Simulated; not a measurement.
**Single-point calculation of Cd₃TeSe₂**

The run: single-point calculation of Cd₃TeSe₂ (6 atoms in the cell). Method and program: DFT PBE, scalar-relativistic, plane waves, PAW, no spin polarisation.

The structure was made by a generator, so it may or may not be a known phase. Figures and captions count atoms from 1; the log counts them from 0 in places.

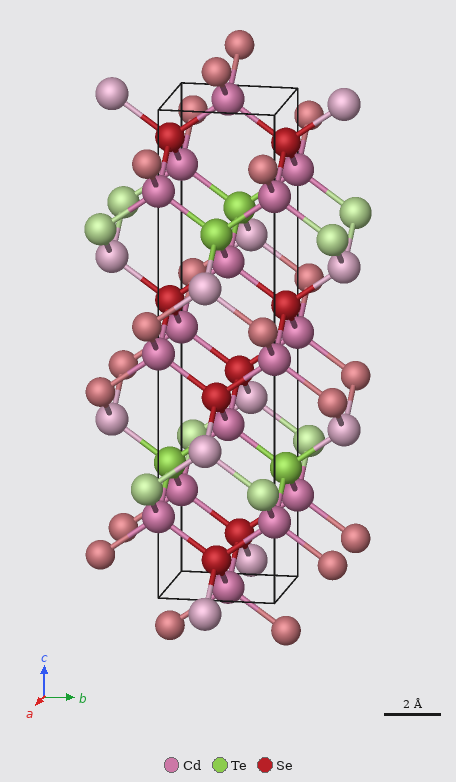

*The structure (ball-and-stick view of the cell 2 times as large as that of the calculation, set on its symmetry axes, seen slightly off an axis; neighbours outside the cell are drawn fainter).*

Near neighbours in the crystal (not all of them lie inside the picture): Cd has 2 Se at 2.60 Å and 2 Te at 2.60 Å; Cd has 4 Se at 2.60 Å; Te has 4 Cd at 2.60 Å; Se has 4 Cd at 2.60 Å.

## Input file
```yaml
crystal:
  lattice:
    - [-2.12600806, 2.12600806, 9.01988828]
    - [2.12600806, -2.12600806, 9.01988828]
    - [2.12600806, 2.12600806, -9.01988828]
  atoms:
    - { symbol: Cd, position: [0.83333333, 0.83333333, 0.0] }
    - { symbol: Cd, position: [0.5, 0.5, 0.0] }
    - { symbol: Cd, position: [0.16666667, 0.16666667, 0.0] }
    - { symbol: Te, position: [0.25, 0.75, 0.5] }
    - { symbol: Se, position: [0.58333333, 0.08333333, 0.5] }
    - { symbol: Se, position: [0.91666667, 0.41666667, 0.5] }
basis:
  ecutwfc: 420
kpoints:
  mp_grid: { grid: [6, 6, 6] }
hamiltonian:
  xc: pbe
scf:
  occupations: { method: gaussian, width: 0.1 }
  lower_state_search: "off"
output:
  forces: true
  stress: true
  eigenvalues: true
```

Machine: 1 thread of Intel Xeon (Granite Rapids), 128 GiB of memory available, shared host.

Run as:
```bash
dft run input.yaml --threads 1 --pin off --max-ram 2560MiB --backend cpu --events-out ev --progress --plain --runs-dir out
```

## The program's output
```
basis.fft_grid_basis auto: the FFT boxes are laid along the combinations [[1, 0, 1], [0, 1, 1], [0, 0, 1]] of the cell's own vectors, 4.252, 4.252 and 9.508 Å long. The dense box has 30×30×64 points. Along the cell's own vectors, as sized, it would have 64×64×64, 4.55 times as many. Of the 8 symmetry operations that the crystal satisfies within crystal.symmetry.tolerance (time reversal apart; of a slab, those that keep its plane) the dense box along the cell's own vectors carries 8, and the one as laid loses 6 of those. basis.fft_grid_basis: typed keeps the cell's own vectors: state it where this run's energies or levels are differenced outside the engine with another run's, or held beside a run that keeps those vectors.
Engine: dft, x86_64-unknown-linux-gnu
Pseudopotentials: kind: paw
Pseudopotential: Cd, paw, valence charge 20, recommended cutoff 420 eV (normal), Cd.paw
Pseudopotential: Te, paw, valence charge 16, recommended cutoff 420 eV (normal), Te.paw
Pseudopotential: Se, paw, valence charge 16, recommended cutoff 420 eV (normal), Se.paw
Functional definition: PBE
  parameter kappa = 0.804
  parameter beta = 0.06672455060314922
  exchange = pbe_x(kappa = kappa, mu = beta*pi^2/3)
  correlation = pbe_c(beta = beta)
Crystal: 6 atoms, lattice volume = 163.076 Å³
Basis set: ecut = 420 eV, 3183 PW (Γ), FFT grids on a1+a3, a2+a3, a3, exchange–correlation on 60×60×128 points (8 copies of the dense FFT grid, shifted against one another)
Bands: 65, of which v1, the nominal top of the filled ones, is band 54 counted from 1 (53 counted from 0)
Symmetry: 8 space group operations
Space group: I-4m2 (ITA 119), of the structure as read, at distance tolerance 5.5e-5 Å
k-points: 30 of 216 (time reversal used)
Non-local potential: Cd, projectors of the file, l = 0: 3, l = 1: 2, l = 2: 2, l = 3: 1
Non-local potential: Te, projectors of the file, l = 0: 2, l = 1: 2, l = 2: 2, l = 3: 2
Non-local potential: Se, projectors of the file, l = 0: 2, l = 1: 2, l = 2: 3, l = 3: 1
PAW form: soft (Blöchl's): semilocal exchange-correlation on the pseudo side does not see the compensation charge
PAW one-centre angular grid: Cd, 590 points (default); XC on 64 Gauss nodes
PAW one-centre angular grid: Te, 590 points (default); XC on 64 Gauss nodes
PAW one-centre angular grid: Se, 590 points (default); XC on 64 Gauss nodes
Initial density: superposition of atomic densities (neutral atoms: chi_scale 0, normalization atom), corrected by the library's trained network
Initial wavefunctions: pseudopotential atomic-orbital guess
Functional: x = pbe(κ = 0.804, μ = 0.2195149727645171), c = pbe(β = 0.06672455060314922)
SCF iter   1: F=—  HF=-42683.958813 eV  |F-HF|=—  |Δ(HF+E_count)|=         —  Δρ=1.05e-3  dr2=3.20e-3  ethr=1.77e-3  ⟨swp⟩=6.6  Hψ=7231  notcnv=0  defer=10
preconditioner: auto → Resta (q_TF=auto, 2.547 Å⁻¹)  ε∞=4.1  [insulator: Δε(μ)=0.870 eV  Ē_g=12.112 eV  σ=0.100 eV  W_gap=1.00  n_scr=50 (ndim 8)  ℏωp=21.4 eV  f_vac=0.170  D(μ)=0.00/eV (n_scr^D=0)  ε∞_Penn≈4.1]
SCF iter   2: F=—  HF=-42683.960094 eV  |F-HF|=—  |Δ(HF+E_count)|=   1.28e-3  Δρ=5.55e-4  dr2=1.03e-3  ethr=2.96e-6  ⟨swp⟩=3.1  Hψ=3484  notcnv=0  defer=16
SCF iter   3: F=—  HF=-42683.959980 eV  |F-HF|=—  |Δ(HF+E_count)|=   1.14e-4  Δρ=2.44e-4  dr2=1.05e-4  ethr=9.55e-7  ⟨swp⟩=2.0  Hψ=2602  notcnv=0
automatic band count: iteration 3 solves 63 bands in place of 65: the levels show a gap, and the empty bands left out lie too high to hold charge; the band table lists the bands solved (type scf.n_extra_bands for more)
SCF iter   4: F=—  HF=-42683.960009 eV  |F-HF|=—  |Δ(HF+E_count)|=   2.94e-5  Δρ=1.04e-4  dr2=2.10e-5  ethr=9.70e-8  ⟨swp⟩=2.0  Hψ=2570  notcnv=0
SCF iter   5: F=—  HF=-42683.960114 eV  |F-HF|=—  |Δ(HF+E_count)|=   1.05e-4  Δρ=4.10e-5  dr2=3.38e-6  ethr=1.95e-8  ⟨swp⟩=2.0  Hψ=3069  notcnv=0
SCF iter   6: F=—  HF=-42683.960118 eV  |F-HF|=—  |Δ(HF+E_count)|=   4.00e-6  Δρ=1.16e-5  dr2=2.88e-7  ethr=3.13e-9  ⟨swp⟩=2.0  Hψ=3080  notcnv=0
SCF iter   7: F=-42683.960118 eV  HF=-42683.960118 eV  |F-HF|=3.32e-8  |Δ(HF+E_count)|=   3.85e-7  Δρ=4.28e-6  dr2=4.70e-8  ethr=9.26e-11  ⟨swp⟩=9.2  Hψ=8171  notcnv=0
SCF 1 converged in 7 iterations: F = -42683.960118 eV  dr2 = 4.70e-8
  greatest PAW one-centre occupation: 1.000 electrons in one spin orbital (limit 2), on the Cd atom at site 2 (counted from 0), in its partial waves of l = 0
SCF converged after 7 iterations
Free energy (F): -42683.960118 eV
Harris-Foulkes:  -42683.960118 eV  (|F-HF|=3.32e-8)
Internal energy: -42683.960118 eV  (E = F + TS)
E sigma→0 (E₀):  -42683.960118 eV
Fermi energy:    9.473572 eV
--- Per-component energies (eV) ---
  E_band       = -2437.782668
  E_kinetic    = 1941.376898
  E_local      = -17504.555719  (includes V_loc(G=0)·N_el)
  E_nonlocal   = -1401.993294
  E_hartree    = 8529.567911
  E_xc         = -867.623976
  E_vxc        = -971.823711  (∫ρ·V_xc dr)
  E_paw        = -20733.719510  (= ΣΔE_a)
  E_vpaw       = -1559.927494  (= ΣTr[D̂ρ^β])
  E_aug_tail   = -0.001232  (compensation charges beyond the density's cutoff)
  E_ewald      = -12647.011196
  E_smearing   = -0.000000  (= −TS)
  E_closure    = -0.000000  (closes the sum)
  Σ components = -42683.960118   (vs F -42683.960118, Δ=0.00e0)
--- Forces (eV/Å), atoms counted from 1 ---
  atom   1  Cd     0.00000000     0.00000000     1.23788382
  atom   2  Cd     0.00000000    -0.00000000     0.00000000
  atom   3  Cd     0.00000000     0.00000000    -1.23788382
  atom   4  Te    -0.00000000    -0.00000000    -0.00000000
  atom   5  Se    -0.00000000     0.00000000    -0.15957552
  atom   6  Se    -0.00000000     0.00000000     0.15957552
  max |Σ_I F_I| component: 2.78e-17 eV/Å
--- Stress (GPa, compression-positive) ---
        9.995236       0.000000       0.000000
        0.000000       9.995236       0.000000
        0.000000       0.000000       9.756467
  P = ⅓ Tr σ = 9.9156 GPa (99.156 kbar)
--- Band table (eV; the first three rows and the last of 30) ---
  k-point 0: bands = ["-93.1870", "-93.1870", "-92.8632", "-54.2825", "-54.2825", "-54.2566", "-54.2564", "-54.2299", "-54.2299", "-53.9351", "-53.9332", "-53.9332", "-37.8938", "-37.8937", "-37.8934", "-37.8934", "-37.8929", "-37.8929", "-37.8896", "-37.8896", "-37.8890", "-37.8890", "-27.2469", "-27.2469", "-27.2455", "-27.2294", "-27.2241", "-3.9062", "-3.5892", "-2.7666", "0.4277", "0.4361", "0.4361", "0.6652", "0.6652", "0.7035", "0.7887", "0.8715", "0.8996", "0.9400", "0.9400", "0.9588", "1.1797", "1.1847", "1.2321", "5.1460", "5.5296", "7.2117", "7.2117", "7.2819", "7.2819", "8.9892", "9.0324", "9.0324", "9.9069", "12.0717", "12.2120", "12.6484", "12.7558", "14.4215", "14.4215", "14.4809", "16.8756"]
  k-point 1: bands = ["-93.1870", "-93.1870", "-92.8632", "-54.2826", "-54.2826", "-54.2566", "-54.2564", "-54.2300", "-54.2299", "-53.9351", "-53.9333", "-53.9333", "-37.8937", "-37.8937", "-37.8934", "-37.8934", "-37.8929", "-37.8929", "-37.8896", "-37.8896", "-37.8890", "-37.8890", "-27.2471", "-27.2471", "-27.2449", "-27.2291", "-27.2242", "-3.7841", "-3.5544", "-2.6840", "0.4665", "0.4939", "0.4954", "0.6380", "0.6913", "0.7782", "0.8194", "0.8331", "0.8342", "0.9322", "0.9638", "1.1330", "1.2039", "1.2967", "1.3341", "4.7731", "5.0612", "6.5943", "6.6133", "7.2422", "7.4371", "7.5016", "8.3055", "8.3243", "11.7078", "13.2379", "13.3220", "13.4518", "13.5777", "13.6744", "14.7064", "15.0703", "15.4327"]
  k-point 2: bands = ["-93.1870", "-93.1870", "-92.8632", "-54.2827", "-54.2826", "-54.2565", "-54.2565", "-54.2301", "-54.2300", "-53.9351", "-53.9334", "-53.9334", "-37.8937", "-37.8936", "-37.8935", "-37.8934", "-37.8930", "-37.8929", "-37.8896", "-37.8896", "-37.8890", "-37.8890", "-27.2476", "-27.2476", "-27.2436", "-27.2285", "-27.2245", "-3.5568", "-3.4873", "-2.5036", "0.5391", "0.6012", "0.6166", "0.6909", "0.7498", "0.7843", "0.8139", "0.8750", "0.8884", "1.0216", "1.0880", "1.1604", "1.2269", "1.5439", "1.6054", "4.3768", "4.5730", "5.3609", "5.9336", "5.9927", "7.2350", "7.2464", "7.4513", "7.4735", "12.0443", "12.5179", "12.5731", "12.8326", "14.4764", "14.7790", "16.5164", "16.6345", "16.7335"]
  k-point 29: bands = ["-93.1870", "-93.1870", "-92.8632", "-54.2825", "-54.2825", "-54.2566", "-54.2564", "-54.2299", "-54.2299", "-53.9351", "-53.9332", "-53.9332", "-37.8938", "-37.8937", "-37.8934", "-37.8934", "-37.8929", "-37.8929", "-37.8896", "-37.8896", "-37.8890", "-37.8890", "-27.2469", "-27.2469", "-27.2455", "-27.2294", "-27.2241", "-3.8547", "-3.6575", "-2.7533", "0.4314", "0.4461", "0.4461", "0.6409", "0.6409", "0.7208", "0.7444", "0.8385", "0.8729", "0.8981", "0.9563", "0.9563", "1.1234", "1.2322", "1.4966", "4.3640", "6.7975", "6.7975", "7.0654", "7.3574", "8.1647", "8.1647", "8.4835", "8.4835", "11.5880", "11.7229", "12.0592", "12.3428", "13.2812", "13.5232", "15.1692", "15.1692", "15.7378"]
```

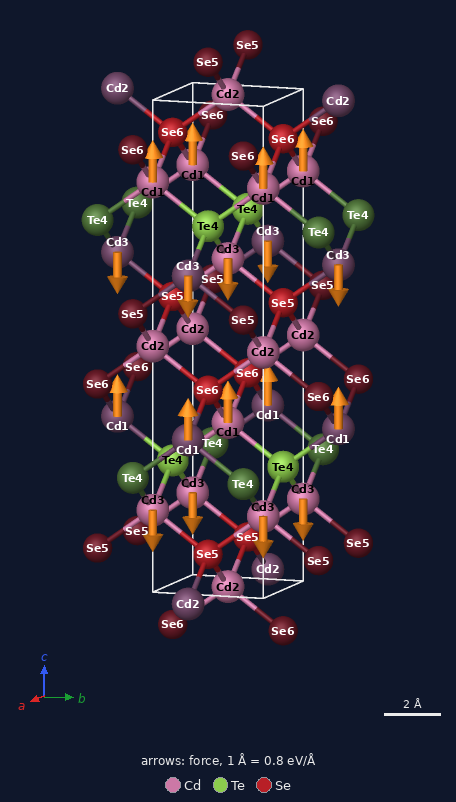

*Forces on the atoms as orange arrows (ball-and-stick view of the cell 2 times as large as that of the calculation, set on its symmetry axes, seen slightly off an axis; neighbours outside the cell are drawn fainter; atoms are numbered from 1 in the order of the input).*

The largest act on Cd1, Cd3 (1.24 eV/Å). The geometry is not a stationary point of this energy.

## Summary

- outcome: converged
- space group (tolerance 0.01 Å): I-4m2 (119)
- electrons treated: 108
- free energy: −42683.9601 eV
- Fermi energy: 9.474 eV
- gap on the k-point mesh: 0.87 eV
- pressure: 9.92 GPa
- largest force (length of the vector): 1.238 eV/Å
- wall time: 12 s
- peak memory: 0.58 GiB

## Remarks

The cell is under a pressure of 9.9 GPa at this level, so it is not at its equilibrium volume.
